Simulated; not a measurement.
# Work function of three layers of 2H-WSTe

Three layers of 2H-WSTe between vacuum on both sides (PBE-D3(BJ), 18 × 18 k-points in the plane). The curve is the electrostatic potential energy of an electron, averaged over planes parallel to the surface; zero is the Fermi level.

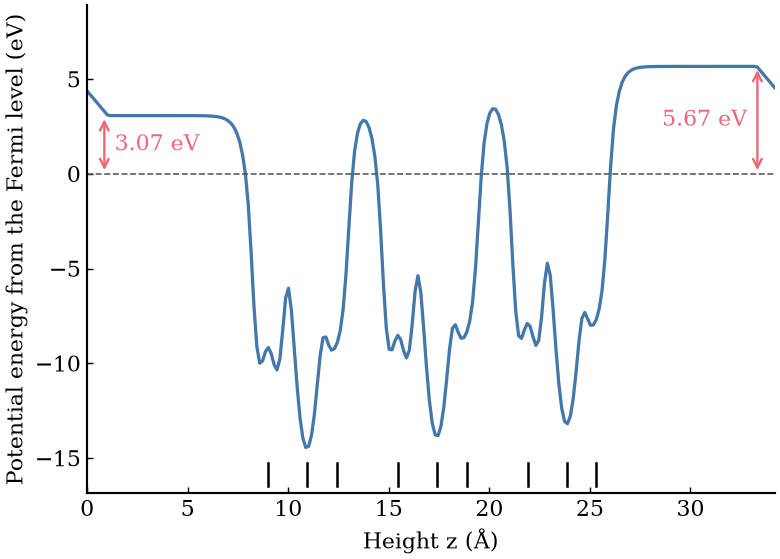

Away from the layers the potential is flat, and its height above the Fermi level is the work function: 5.67 eV on the upper face and 3.07 eV on the lower one. The difference of 2.60 eV is the step that the slab's dipole makes between its two sides. The kink at the cell's edge is the counter-step of the dipole correction. The ticks at the foot mark the nine atomic layers, 16.3 Å from the first to the last. Near the atoms the curve depends on how their cores are smoothed; only its flat parts count here. The sheet is a model: the run doesn't tell whether it can be made.

Unless a measurement is named, the values are calculated.

Cost of the run (SCF, bands and DOS, PBE-D3(BJ), TeWS, 9 atoms, k-mesh 18×18×1, cutoff 420 eV): 43 s of wall time on 4 threads of Arm Neoverse V2, shared host.
